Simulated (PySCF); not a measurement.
C3H6O4Si (SMILES O=C[SiH2]OCC(=O)O)

Input file:

```
{"job": {"kind": "uv", "xc": "PBE0", "basis": "def2-SVPD", "nstates": 8, "ntriplets": 3}, "charge": 0, "multiplicity": 1}
O      1.241884     0.998249    -1.454643
C      1.692036    -0.083835    -1.162197
Si     1.342250    -0.919675     0.532621
O      0.364318     0.017986     1.436057
C     -0.756780     0.723841     1.042603
C     -1.396388     0.134858    -0.192150
O     -0.964980    -0.833138    -0.760604
O     -2.482139     0.791562    -0.575471
H      2.323466    -0.615939    -1.904229
H      2.543200    -0.812248     1.356701
H      0.922391    -2.298056     0.317643
H     -1.490568     0.723896     1.857966
H     -0.490665     1.764206     0.813659
H     -2.848704     0.407823    -1.389860
```

Launched as:

```sh
OMP_NUM_THREADS=1 python probes_run.py task.json out
```

Geometry: GFN2-xTB.

Method: PySCF 2.14.0, PBE0/def2-SVPD, SCF density, gas phase.

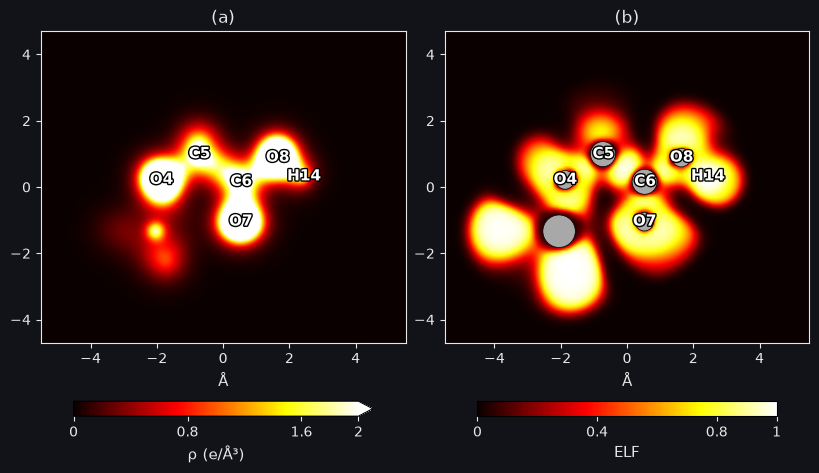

Figure 1. (a) electron density; (b) electron localisation function on the plane of atoms C6, O8 and H14. Grey discs cover the atomic cores in the ELF map.

### What does the map show?

- The plane passes through O, C and H nuclei.
- C–O (1.20 Å): ρ at the midpoint is about 3.4 e/Å³; the ELF peaks at about 0.85 between the atoms: a short, multiple covalent bond.
- C–C (1.51 Å): the density is about 1.8 e/Å³ at the midpoint; the ELF peaks at about 1 between the atoms: a shared electron pair.
- O–H (0.97 Å): ρ is about 3.7 e/Å³ halfway; the ELF climbs to about 1 towards the hydrogen, as it does in any bond to H (a covalent bond by its length).
- C–O (1.33 Å): ρ at the midpoint is about 2.6 e/Å³; the ELF peaks at about 0.90 between the atoms, as expected for a shared but strongly polarised pair.
- C–O (1.38 Å): ρ is about 2.2 e/Å³ halfway, with its minimum of 1.8 e/Å³ about 0.5 Å from C; the ELF peaks at about 0.90 between the atoms; a shared but strongly polarised pair.
- The ELF also peaks beside O7, O4 and O8, away from the bonds: lone-pair regions.

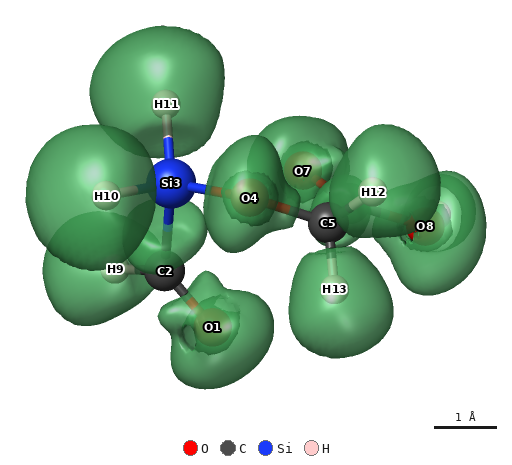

Figure 2. Isosurface of the ELF at 0.75 (green), seen from one side. Core shells and regions of very low density are left out.

### Describe the localisation domains.

The surface consists of one region between bonded C–C atoms (shared pairs), one region between bonded C–Si atoms (shared pairs), five regions around hydrogen nuclei, three regions on O in which the atom's valence shell and bonds are merged and one joined region spread over several atoms (H, O), in which their bonds and any lone pairs are merged.

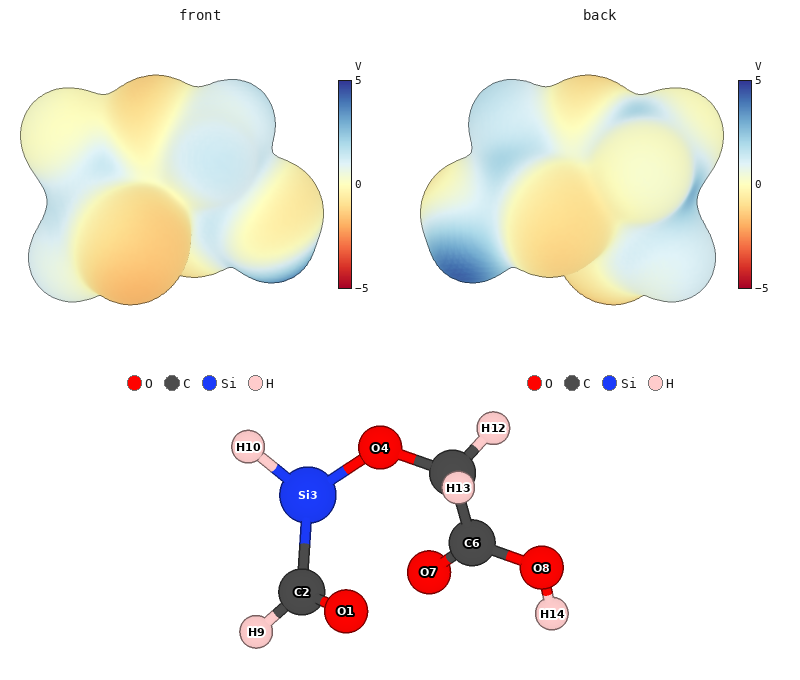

Figure 3. The molecular electrostatic potential painted on the density surface at 0.004 e/bohr³, seen from the front and from behind; red is negative and blue positive. The bare structure is drawn below in the same view.

### Describe the electrostatic potential map.

The most negative region (about −1.7 V, or −39 kcal/mol for a unit charge) lies over O1, the most positive (about +4.1 V, or +95 kcal/mol for a unit charge) over H14. O1 is a likely acceptor of a hydrogen bond.

The TDDFT PBE0/def2-SVPD run behind this (14 atoms in its input) took 79 s of wall time on one thread of Arm Neoverse N1, with a peak memory of 0.88 GiB. The host was shared with other jobs, which can slow a run.
